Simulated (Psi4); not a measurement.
**Si2H5SF: single-point calculation**

System: Si2H5SF, SMILES F[SiH2]S[SiH3].
Method: HF/6-311+G**, RHF (Psi4 1.11).

The geometry comes from this level: PBE0-D4/def2-TZVP.

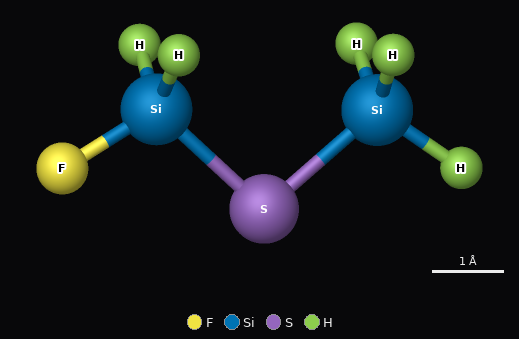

*The structure (ball-and-stick view, seen at a tilt).*

## Input file (input.dat)
```
memory 1.6 GB

molecule molecule1 {
  0 1
  F     -1.923200     2.383400     0.314600
  Si    -0.638900     1.443100     0.227100
  S     -1.346200    -0.510100    -0.209900
  Si     0.556000    -1.492900    -0.229500
  H      0.237200     1.952600    -0.853000
  H      0.057400     1.482200     1.533800
  H      1.232200    -1.364200     1.086200
  H      1.437100    -0.921900    -1.279500
  H      0.262700    -2.914700    -0.521000
  units angstrom
  symmetry c1
}

set {
  basis 6-311+G**
  scf_type df
  orbital_optimizer_package ooo
}

energy("scf")
```

Command:
```bash
psi4 input.dat output.dat -n 1
```

## Output
```
Psi4 1.11 release

   => Loading Basis Set <=

    Name: 6-311+G**
    Role: ORBITAL
    Keyword: BASIS

         ---------------------------------------------------------
                                   SCF
                              RHF Reference
                        1 Threads,   1525 MiB Core
         ---------------------------------------------------------

  ==> Geometry <==

    Molecular point group: c1
    Full point group: C1

    Geometry (in Angstrom), charge = 0, multiplicity = 1:

       Center              X                  Y                   Z               Mass
    ------------   -----------------  -----------------  -----------------  -----------------
         F           -1.220774625159     2.152978643280     0.322057316183    18.998403162730
         SI           0.063525374841     1.212678643280     0.234557316183    27.976926534650
         S           -0.643774625159    -0.740521356720    -0.202442683817    31.972071174400
         SI           1.258425374841    -1.723321356720    -0.222042683817    27.976926534650
         H            0.939625374841     1.722178643280    -0.845542683817     1.007825032230
         H            0.759825374841     1.251778643280     1.541257316183     1.007825032230
         H            1.934625374841    -1.594621356720     1.093657316183     1.007825032230
         H            2.139525374841    -1.152321356720    -1.272042683817     1.007825032230
         H            0.965125374841    -3.145121356720    -0.513542683817     1.007825032230

  Running in c1 symmetry.

  Rotational constants: A =      0.30828  B =      0.05461  C =      0.04796 [cm^-1]
  Rotational constants: A =   9242.13000  B =   1637.02627  C =   1437.71231 [MHz]
  Nuclear repulsion =  282.775941171362888

  Charge       = 0
  Multiplicity = 1
  Electrons    = 58
  Nalpha       = 29
  Nbeta        = 29

  ==> Algorithm <==

  SCF Algorithm Type is DF.
  DIIS enabled.
  MOM disabled.
  Fractional occupation disabled.
  Guess Type is SAD.
  Energy threshold   = 1.00e-06
  Density threshold  = 1.00e-06
  Integral threshold = 1.00e-12

  ==> Primary Basis <==

  Basis Set: 6-311+G**
    Blend: 6-311+G**
    Number of shells: 72
    Number of basis functions: 142
    Number of Cartesian functions: 146
    Spherical Harmonics?: true
    Max angular momentum: 2

   => Loading Basis Set <=

    Name: (6-311+G** AUX)
    Role: JKFIT
    Keyword: DF_BASIS_SCF

  ==> Integral Setup <==

  DFHelper Memory: AOs need 0.103 GiB; user supplied 1.118 GiB.
  SCF_SUBTYPE=INCORE selected. In-core MEM_DF algorithm will be used.
  Using in-core AOs.

  ==> MemDFJK: Density-Fitted J/K Matrices <==

    J tasked:                   Yes
    K tasked:                   Yes
    wK tasked:                   No
    Memory [MiB]:              1144
    Algorithm:                 Core
    Schwarz Cutoff:           1E-12
    Mask sparsity (%):       8.1531
    Fitting Condition:        1E-10

   => Auxiliary Basis Set <=

  Basis Set: (6-311+G** AUX)
    Blend: HEAVY-AUG-CC-PVTZ-JKFIT
    Number of shells: 206
    Number of basis functions: 692
    Number of Cartesian functions: 846
    Spherical Harmonics?: true
    Max angular momentum: 4

  Minimum eigenvalue in the overlap matrix is 9.7640424210E-04.
  Reciprocal condition number of the overlap matrix is 1.2145303778E-04.
    Using symmetric orthogonalization.

  ==> Pre-Iterations <==

  SCF Guess: Superposition of Atomic Densities via on-the-fly atomic UHF (no occupation information).

   -------------------------
    Irrep   Nso     Nmo
   -------------------------
     A        142     142
   -------------------------
    Total     142     142
   -------------------------

  ==> Iterations <==

                           Total Energy        Delta E     RMS |[F,P]|

   @DF-RHF iter SAD: -1077.17950057961684   -1.07718e+03   0.00000e+00
   @DF-RHF iter   1: -1077.82013443614414   -1.07782e+03   3.12018e-03 ADIIS+DIIS
   @DF-RHF iter   2: -1077.88194141042140   -6.18070e-02   1.63361e-03 ADIIS+DIIS
   @DF-RHF iter   3: -1077.89769224260726   -1.57508e-02   3.21795e-04 ADIIS+DIIS
   @DF-RHF iter   4: -1077.89905708112474   -1.36484e-03   8.56366e-05 ADIIS+DIIS
   @DF-RHF iter   5: -1077.89922711998634   -1.70039e-04   1.87691e-05 DIIS
   @DF-RHF iter   6: -1077.89923516868066   -8.04869e-06   5.55646e-06 DIIS
   @DF-RHF iter   7: -1077.89923601502551   -8.46345e-07   1.93214e-06 DIIS
   @DF-RHF iter   8: -1077.89923613226574   -1.17240e-07   5.99902e-07 Converged
  Energy and wave function converged.

  ==> Post-Iterations <==

    Orbital Energies [Eh]
    ---------------------

    Doubly Occupied:

       1A    -91.952305     2A    -68.856179     3A    -68.820568
       4A    -26.295818     5A     -8.958211     6A     -6.640180
       7A     -6.639693     8A     -6.637947     9A     -6.197027
      10A     -6.165605    11A     -4.305801    12A     -4.303921
      13A     -4.303107    14A     -4.273026    15A     -4.272218
      16A     -4.271976    17A     -1.599927    18A     -0.984458
      19A     -0.777326    20A     -0.725864    21A     -0.679290
      22A     -0.675903    23A     -0.638257    24A     -0.531008
      25A     -0.522569    26A     -0.498584    27A     -0.485079
      28A     -0.445486    29A     -0.386955

    Virtual:

      30A      0.052081    31A      0.061308    32A      0.064443
      33A      0.073940    34A      0.075992    35A      0.089494
      36A      0.094207    37A      0.103025    38A      0.128553
      39A      0.128930    40A      0.131718    41A      0.152447
      42A      0.156096    43A      0.164996    44A      0.189350
      45A      0.202618    46A      0.212683    47A      0.223070
      48A      0.233455    49A      0.239760    50A      0.337752
      51A      0.340428    52A      0.344650    53A      0.368484
      54A      0.368571    55A      0.374716    56A      0.377053
      57A      0.402033    58A      0.426466    59A      0.461165
      60A      0.468968    61A      0.479793    62A      0.503256
      63A      0.505539    64A      0.526523    65A      0.533767
      66A      0.598643    67A      0.607257    68A      0.694899
      69A      0.712694    70A      0.718185    71A      0.736489
      72A      0.763012    73A      0.838358    74A      0.874369
      75A      0.916757    76A      0.955273    77A      1.032550
      78A      1.043128    79A      1.065606    80A      1.109178
      81A      1.122156    82A      1.134368    83A      1.198537
      84A      1.341417    85A      1.370167    86A      1.402276
      87A      1.431303    88A      1.444266    89A      1.446205
      90A      1.511282    91A      1.533904    92A      1.536848
      93A      1.583908    94A      1.627488    95A      1.638037
      96A      1.657019    97A      1.657665    98A      1.698498
      99A      1.779727   100A      1.810373   101A      1.852398
     102A      1.855148   103A      1.859074   104A      1.948870
     105A      2.032735   106A      2.124922   107A      2.183382
     108A      2.206825   109A      2.268977   110A      2.332678
     111A      2.382881   112A      2.396584   113A      2.406254
     114A      2.889530   115A      2.925540   116A      2.927934
     117A      2.985621   118A      3.022820   119A      4.213838
     120A      4.214809   121A      4.276160   122A      4.278731
     123A      4.612662   124A      6.101659   125A      6.138428
     126A      6.953755   127A      6.963640   128A      7.004894
     129A      8.442545   130A     12.183884   131A     12.234178
     132A     12.253256   133A     12.278242   134A     12.280562
     135A     12.348426   136A     18.415373   137A     18.496216
     138A     18.543694   139A     68.777932   140A    143.897215
     141A    143.902233   142A    192.313628

    Final Occupation by Irrep:
              A
    DOCC [    29 ]
    NA   [    29 ]
    NB   [    29 ]

  @DF-RHF Final Energy: -1077.89923613225778

   => Energetics <=

    Nuclear Repulsion Energy =            282.7759411713628879
    One-Electron Energy =               -2057.6617753448658732
    Two-Electron Energy =                 696.9865980412453155
    Total Energy =                      -1077.8992361322577835

Computation Completed

Properties will be evaluated at   0.000000,   0.000000,   0.000000 [a0]

Properties computed using the SCF density matrix

 Multipole Moments:

 ------------------------------------------------------------------------------------
     Multipole            Electronic (a.u.)      Nuclear  (a.u.)        Total (a.u.)
 ------------------------------------------------------------------------------------

 L = 1.  Multiply by 2.5417464519 to convert [e a0] to [Debye]
 Dipole X            :         -6.4083187            7.4808054            1.0724867
 Dipole Y            :          4.4529363           -4.7973319           -0.3443955
 Dipole Z            :          0.3260603           -0.3053337            0.0207265
 Magnitude           :                                                    1.1266169

 ------------------------------------------------------------------------------------

	total time  =          1 seconds =       0.02 minutes

    Psi4 run time: 0:00:01.50
```

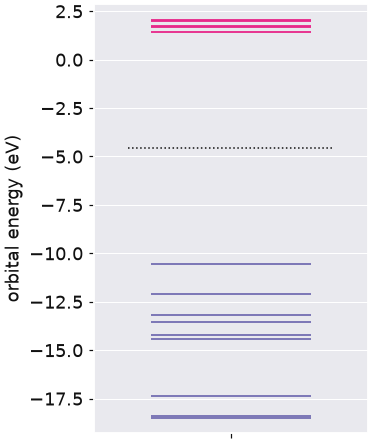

*Orbital energies near the frontier; the dotted line parts filled from empty levels, and levels within 0.02 eV of each other stand side by side.*

Highest filled −10.53 eV, lowest empty 1.42 eV, 11.95 eV apart.

## Results in brief

```csv
quantity,value
outcome,converged
total energy,−1077.899236 hartree
basis functions,142
HOMO,−10.53 eV
LUMO,1.42 eV
dipole moment,2.86 D
hardware,"1 thread of Intel Xeon (Granite Rapids), 16 GiB of memory available, shared host"
wall time,2.2 s
peak memory,0.3 GiB
```
